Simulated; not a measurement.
**CHNOSi: geometry relaxation**

- system: CHNOSi
- method: wB97X-V/def2-SVP, RKS

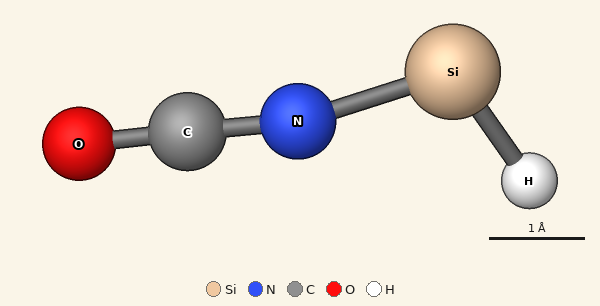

Fig. 1: The input geometry (ball-and-stick view, seen at a tilt).

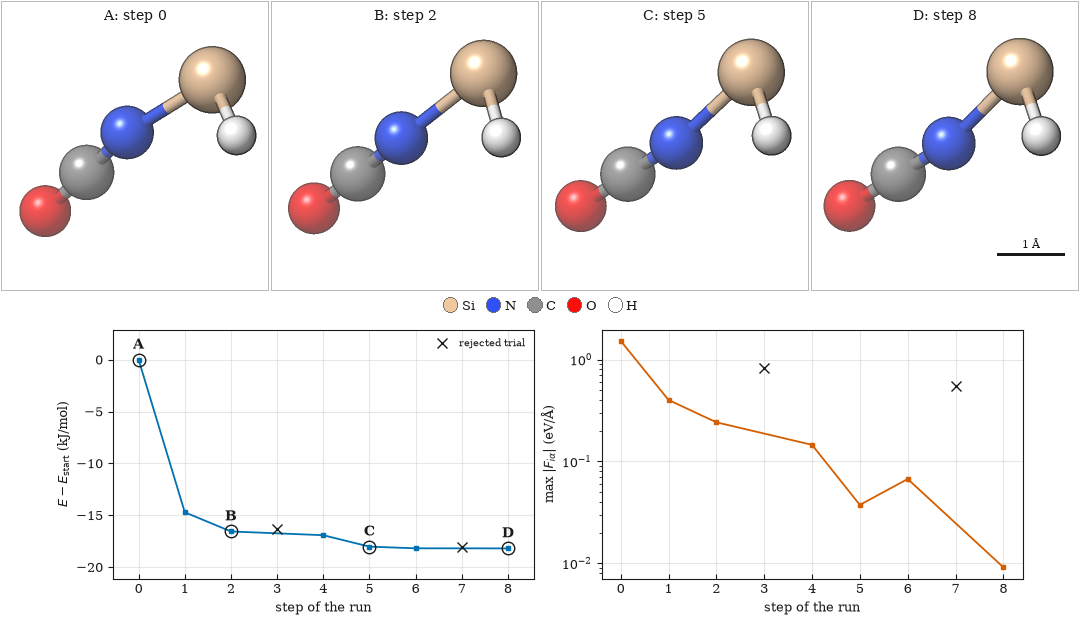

Fig. 2: Frames of the relaxation (ball-and-stick view, seen at a tilt) above the curves, on which the letters mark them (the first geometry is step 0 here and step 1 in the log).

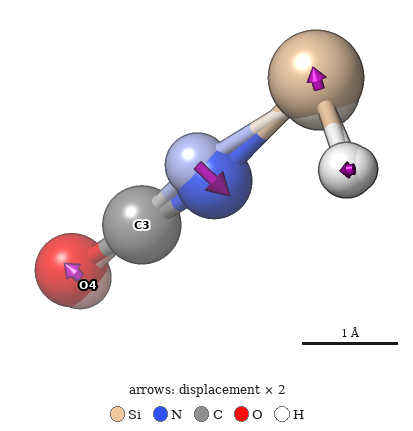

Fig. 3: Start (faint) and end (solid) with the displacements as pink arrows, magnified 2 times (ball-and-stick view, seen at a tilt). The two geometries are laid on each other by the best rigid fit. N2 moves most after the best rigid fit: 0.24 Å. By element the largest moves are N 0.24 Å, Si 0.13 Å, O 0.12 Å, H 0.08 Å, C 0.04 Å. Among the contacts that change: Si1–H5 1.490 → 1.530 Å, Si1–N2 1.715 → 1.741 Å, N2–C3 1.195 → 1.206 Å. Among the angles that change: N2–Si1–H5 107.3° → 95.2°. After 8 geometry steps the energy has fallen by 18.2 kJ/mol. The largest force component goes from 1.5 to 0.0091 eV/Å. The line search rejected the trial steps at points 3, 7 (counted from 0) and went back. (Atoms are counted from 1 in the order of the input.)

The input that produced these results follows, with the program's output.

Input
```yaml
crystal:
  periodic: [false, false, false]
  atoms:
    - symbol: Si
      position_ang: [-0.019100, 0.717300, -0.606900]
    - symbol: "N"
      position_ang: [0.147000, -0.951200, -0.966600]
    - symbol: C
      position_ang: [-0.027700, -2.022300, -1.465700]
    - symbol: O
      position_ang: [-0.174100, -3.081100, -1.930900]
    - symbol: H
      position_ang: [1.204500, 1.402700, -1.110500]
basis:
  gaussian:
    orbitals: def2-SVP
hamiltonian:
  xc: {name: wB97X-V}
total_charge: 0
relax: {}
```

Command:
```bash
dft run job.yaml --threads 1 --pin off --max-ram 3480MiB --events-out events.jsonl --progress --plain --runs-dir runs
```

Log
```
The last accepted step is kept in runs//last_step.txt (removed where the run ends without a failure and the disk answers)
Functional definition: wB97X-V
  name "wB97X-V"
  parameter omega = 0.3/bohr
  parameter cx = 0.167
  parameter cx1 = 0.603
  parameter cx2 = 1.194
  parameter css0 = 0.556
  parameter css1 = -0.257
  parameter cos0 = 1.219
  parameter cos1 = -1.850
  parameter b = 6.0
  parameter c = 0.01
  exchange = spin_sum(e_x_unif_sr(omega)*poly(b97_u_x, 1 - cx, cx1, cx2)) + cx*exact_x_sr(omega) + exact_x_lr(omega)
  correlation = spin_sum(e_c_pw_same_spin*poly(b97_u_same, css0, css1))
      + integral(e_c_pw_opposite_spin*poly(b97_u_opposite, cos0, cos1)) + vv10(b, c)
687 factors; integrals over basis functions are off by at most 3.6e-4 eV
214 factors; integrals over basis functions are off by at most 1.2e-6 eV
mean field evaluation 1: about -12454.7540 eV, gradient 4.2e1 eV
mean field evaluation 2: about -12454.8343 eV, gradient 4.4e1 eV
mean field evaluation 4: about -12458.0235 eV, gradient 2.6e0 eV
mean field evaluation 8: about -12458.0543 eV, gradient 3.3e-2 eV
mean field evaluation 16: about -12458.0543 eV, gradient 4.3e-5 eV
mean field -12458.05431968 eV, -457.8250518756 hartree, gradient 4.3e-5 eV, S^2 0.000000; 0 other end points of the search recorded, 0 dependent functions left out
the calculation of the forces begins
reference -12458.05431842 eV, -457.8250518295 hartree; 18, 18 occupied and 47, 47 virtual orbitals, 687 factors
relax step   1: F+E_penalty+E_count = -12458.05431968 eV  Δ(F+E_penalty+E_count) = +0.000e0 eV  max|allowed force component| = 1.528e0 eV/Å  Δτ_max = 0.0000 Å  (29 SCF iters, accepted)
these checks for a lower state are left out or cut short: starts, cluster_reference, orbital_swaps, neighbouring_geometries, increment
687 factors; integrals over basis functions are off by at most 3.8e-4 eV
214 factors; integrals over basis functions are off by at most 1.3e-6 eV
mean field -12458.20676959 eV, -457.8306543066 hartree, gradient 2.1e-5 eV, S^2 0.000000; 0 other end points of the search recorded, 0 dependent functions left out
the calculation of the forces begins
reference -12458.20676834 eV, -457.8306542606 hartree; 18, 18 occupied and 47, 47 virtual orbitals, 687 factors
relax step   2: F+E_penalty+E_count = -12458.20676959 eV  Δ(F+E_penalty+E_count) = -1.524e-1 eV  max|allowed force component| = 4.015e-1 eV/Å  Δτ_max = 0.1568 Å  (36 SCF iters, accepted)
these checks for a lower state are left out or cut short: starts, cluster_reference, orbital_swaps, neighbouring_geometries, increment
687 factors; integrals over basis functions are off by at most 3.8e-4 eV
214 factors; integrals over basis functions are off by at most 1.3e-6 eV
mean field -12458.22593401 eV, -457.8313585859 hartree, gradient 1.5e-5 eV, S^2 0.000000; 0 other end points of the search recorded, 0 dependent functions left out
the calculation of the forces begins
reference -12458.22593276 eV, -457.8313585401 hartree; 18, 18 occupied and 47, 47 virtual orbitals, 687 factors
relax step   3: F+E_penalty+E_count = -12458.22593401 eV  Δ(F+E_penalty+E_count) = -1.916e-2 eV  max|allowed force component| = 2.422e-1 eV/Å  Δτ_max = 0.0617 Å  (35 SCF iters, accepted)
these checks for a lower state are left out or cut short: starts, cluster_reference, orbital_swaps, neighbouring_geometries, increment
687 factors; integrals over basis functions are off by at most 3.6e-4 eV
214 factors; integrals over basis functions are off by at most 1.3e-6 eV
mean field evaluation 32: about -12458.1775 eV, gradient 3.4e0 eV
mean field -12458.22379237 eV, -457.8312798822 hartree, gradient 1.3e-5 eV, S^2 0.000000; 0 other end points of the search recorded, 0 dependent functions left out
the calculation of the forces begins
reference -12458.22379112 eV, -457.8312798362 hartree; 18, 18 occupied and 47, 47 virtual orbitals, 687 factors
relax step   4: F+E_penalty+E_count = -12458.22379237 eV  Δ(F+E_penalty+E_count) = +2.142e-3 eV  max|allowed force component| = 8.242e-1 eV/Å  Δτ_max = 0.0226 Å  (34 SCF iters, rejected (line search))
these checks for a lower state are left out or cut short: starts, cluster_reference, orbital_swaps, neighbouring_geometries, increment
687 factors; integrals over basis functions are off by at most 3.8e-4 eV
214 factors; integrals over basis functions are off by at most 1.4e-6 eV
mean field -12458.22968727 eV, -457.8314965158 hartree, gradient 1.5e-5 eV, S^2 0.000000; 0 other end points of the search recorded, 0 dependent functions left out
the calculation of the forces begins
reference -12458.22968602 eV, -457.8314964699 hartree; 18, 18 occupied and 47, 47 virtual orbitals, 687 factors
relax step   5: F+E_penalty+E_count = -12458.22968727 eV  Δ(F+E_penalty+E_count) = -3.753e-3 eV  max|allowed force component| = 1.455e-1 eV/Å  Δτ_max = 0.0110 Å  (34 SCF iters, accepted)
these checks for a lower state are left out or cut short: starts, cluster_reference, orbital_swaps, neighbouring_geometries, increment
687 factors; integrals over basis functions are off by at most 4.0e-4 eV
214 factors; integrals over basis functions are off by at most 1.5e-6 eV
mean field -12458.24111440 eV, -457.8319164551 hartree, gradient 2.6e-5 eV, S^2 0.000000; 0 other end points of the search recorded, 0 dependent functions left out
the calculation of the forces begins
reference -12458.24111315 eV, -457.8319164093 hartree; 18, 18 occupied and 47, 47 virtual orbitals, 687 factors
relax step   6: F+E_penalty+E_count = -12458.24111440 eV  Δ(F+E_penalty+E_count) = -1.143e-2 eV  max|allowed force component| = 3.745e-2 eV/Å  Δτ_max = 0.1000 Å  (35 SCF iters, accepted)
these checks for a lower state are left out or cut short: starts, cluster_reference, orbital_swaps, neighbouring_geometries, increment
687 factors; integrals over basis functions are off by at most 4.0e-4 eV
214 factors; integrals over basis functions are off by at most 1.6e-6 eV
mean field -12458.24277383 eV, -457.8319774380 hartree, gradient 2.2e-5 eV, S^2 0.000000; 0 other end points of the search recorded, 0 dependent functions left out
the calculation of the forces begins
reference -12458.24277258 eV, -457.8319773922 hartree; 18, 18 occupied and 47, 47 virtual orbitals, 687 factors
relax step   7: F+E_penalty+E_count = -12458.24277383 eV  Δ(F+E_penalty+E_count) = -1.659e-3 eV  max|allowed force component| = 6.722e-2 eV/Å  Δτ_max = 0.0434 Å  (36 SCF iters, accepted)
these checks for a lower state are left out or cut short: starts, cluster_reference, orbital_swaps, neighbouring_geometries, increment
687 factors; integrals over basis functions are off by at most 4.0e-4 eV
214 factors; integrals over basis functions are off by at most 1.6e-6 eV
mean field evaluation 64: about -12458.2414 eV, gradient 1.2e-4 eV
mean field -12458.24143729 eV, -457.8319283212 hartree, gradient 1.5e-5 eV, S^2 0.000000; 0 other end points of the search recorded, 0 dependent functions left out
the calculation of the forces begins
reference -12458.24143605 eV, -457.8319282754 hartree; 18, 18 occupied and 47, 47 virtual orbitals, 687 factors
relax step   8: F+E_penalty+E_count = -12458.24143729 eV  Δ(F+E_penalty+E_count) = +1.337e-3 eV  max|allowed force component| = 5.510e-1 eV/Å  Δτ_max = 0.0085 Å  (35 SCF iters, rejected (line search))
these checks for a lower state are left out or cut short: starts, cluster_reference, orbital_swaps, neighbouring_geometries, increment
687 factors; integrals over basis functions are off by at most 4.0e-4 eV
214 factors; integrals over basis functions are off by at most 1.6e-6 eV
mean field -12458.24285969 eV, -457.8319805934 hartree, gradient 1.4e-5 eV, S^2 0.000000; 0 other end points of the search recorded, 0 dependent functions left out
the calculation of the forces begins
reference -12458.24285844 eV, -457.8319805475 hartree; 18, 18 occupied and 47, 47 virtual orbitals, 687 factors
relax step   9: F+E_penalty+E_count = -12458.24285969 eV  Δ(F+E_penalty+E_count) = -8.586e-5 eV  max|allowed force component| = 9.146e-3 eV/Å  Δτ_max = 0.0042 Å  (29 SCF iters, accepted)
687 factors; integrals over basis functions are off by at most 4.0e-4 eV
214 factors; integrals over basis functions are off by at most 1.6e-6 eV
mean field -12458.24285969 eV, -457.8319805934 hartree, gradient 1.4e-5 eV, S^2 0.000000; 1 other end points of the search recorded, 0 dependent functions left out
the calculation of the forces begins
reference -12458.24285844 eV, -457.8319805475 hartree; 18, 18 occupied and 47, 47 virtual orbitals, 687 factors
Total energy: -12458.24285844 eV, -457.8319805475 hartree
Atom 0 at    -0.066103     0.729456    -0.497133 Å, force     0.004698     0.001673    -0.000775 eV/Å
Atom 1 at     0.152947    -0.852774    -1.190046 Å, force    -0.009146    -0.002168     0.000768 eV/Å
Atom 2 at    -0.019957    -2.005835    -1.499820 Å, force     0.002581     0.001869    -0.000970 eV/Å
Atom 3 at    -0.159028    -3.120835    -1.816740 Å, force     0.002163    -0.000774     0.000228 eV/Å
Atom 4 at     1.222741     1.315388    -1.076861 Å, force    -0.000295    -0.000600     0.000749 eV/Å
Dipole moment:     0.042332     0.264511     0.068348 e Å
```

Trajectory as extended XYZ (Å, eV, eV/Å), 9 frames, from step=1 to step=9
```
5
Properties=species:S:1:pos:R:3:forces:R:3 step=1 energy=-12458.05432
Si   -0.0191    0.7173   -0.6069   -1.5280   0.7700   0.9933
N     0.1470   -0.9512   -0.9666    0.7039   0.8710  -0.1362
C    -0.0277   -2.0223   -1.4657    0.0478  -1.1656  -0.3000
O    -0.1741   -3.0811   -1.9309   -0.1132  -0.1168  -0.0793
H     1.2045    1.4027   -1.1105    0.8894  -0.3585  -0.4777
5
Properties=species:S:1:pos:R:3:forces:R:3 step=2 energy=-12458.20677
Si   -0.1175    0.7493   -0.5307    0.4015   0.0631  -0.1336
N     0.2108   -0.8808   -1.0384   -0.2708  -0.3569  -0.2930
C     0.0052   -1.9855   -1.4837   -0.0406  -0.0791   0.3119
O    -0.1765   -3.0657   -1.8919    0.0840   0.1605  -0.0528
H     1.2085    1.2481   -1.1359   -0.1741   0.2124   0.1674
5
Properties=species:S:1:pos:R:3:forces:R:3 step=3 energy=-12458.22593
Si   -0.0939    0.7428   -0.5425    0.0567   0.0352   0.0357
N     0.2028   -0.8959   -1.0517   -0.0714   0.0269  -0.2422
C    -0.0046   -2.0029   -1.4850   -0.0001  -0.0930   0.2409
O    -0.1848   -3.0846   -1.8862    0.0326   0.0413  -0.0702
H     1.2111    1.3061   -1.1152   -0.0179  -0.0104   0.0359
5
Properties=species:S:1:pos:R:3:forces:R:3 step=4 energy=-12458.22379 accepted=F
Si   -0.0921    0.7434   -0.5421    0.0408   0.0290   0.0439
N     0.1942   -0.8955   -1.0527   -0.0443   0.2123   0.0362
C    -0.0106   -2.0092   -1.4641    0.1488   0.5893   0.0821
O    -0.1738   -3.0716   -1.8998   -0.1340  -0.8242  -0.1936
H     1.2128    1.2984   -1.1218   -0.0114  -0.0064   0.0315
5
Properties=species:S:1:pos:R:3:forces:R:3 step=5 energy=-12458.22969
Si   -0.0917    0.7431   -0.5399    0.0406   0.0069   0.0342
N     0.1997   -0.8930   -1.0618   -0.0682   0.0558  -0.1455
C    -0.0071   -2.0060   -1.4791    0.0325   0.0524   0.1288
O    -0.1819   -3.0849   -1.8864   -0.0011  -0.1101  -0.0453
H     1.2116    1.3063   -1.1134   -0.0038  -0.0049   0.0277
5
Properties=species:S:1:pos:R:3:forces:R:3 step=6 energy=-12458.24111
Si   -0.0763    0.7311   -0.5131    0.0347  -0.0152  -0.0062
N     0.1836   -0.8673   -1.1571   -0.0354   0.0186  -0.0374
C    -0.0145   -2.0092   -1.4938    0.0011   0.0093   0.0240
O    -0.1782   -3.1136   -1.8350    0.0156   0.0033   0.0050
H     1.2160    1.3243   -1.0816   -0.0159  -0.0161   0.0147
5
Properties=species:S:1:pos:R:3:forces:R:3 step=7 energy=-12458.24277
Si   -0.0666    0.7287   -0.4989    0.0038   0.0182   0.0069
N     0.1566   -0.8538   -1.1884   -0.0169  -0.0672  -0.0219
C    -0.0201   -2.0068   -1.4992    0.0165   0.0418   0.0054
O    -0.1614   -3.1211   -1.8178    0.0013   0.0162   0.0084
H     1.2221    1.3183   -1.0763   -0.0047  -0.0089   0.0012
5
Properties=species:S:1:pos:R:3:forces:R:3 step=8 energy=-12458.24144 accepted=F
Si   -0.0659    0.7291   -0.4963    0.0065  -0.0014  -0.0037
N     0.1483   -0.8540   -1.1898    0.0614   0.5084   0.1422
C    -0.0187   -2.0021   -1.4998   -0.0856  -0.5510  -0.1443
O    -0.1564   -3.1184   -1.8162    0.0138   0.0391   0.0060
H     1.2232    1.3107   -1.0785    0.0039   0.0050  -0.0002
5
Properties=species:S:1:pos:R:3:forces:R:3 step=9 energy=-12458.24286
Si   -0.0661    0.7295   -0.4971    0.0047   0.0017  -0.0008
N     0.1529   -0.8528   -1.1900   -0.0091  -0.0022   0.0008
C    -0.0200   -2.0058   -1.4998    0.0026   0.0019  -0.0010
O    -0.1590   -3.1208   -1.8167    0.0022  -0.0008   0.0002
H     1.2227    1.3154   -1.0769   -0.0003  -0.0006   0.0007
```

Key numbers

```tsv
quantity	value
outcome	converged
total energy	−457.831981 hartree
basis functions	65
largest force	0.009 eV/Å
SCF solution under orbital rotations	stable
dipole moment	1.33 D
hardware	1 thread of Arm Neoverse V1, 24 GiB of memory available, shared host
wall time	62 s
peak memory	0.19 GiB
```
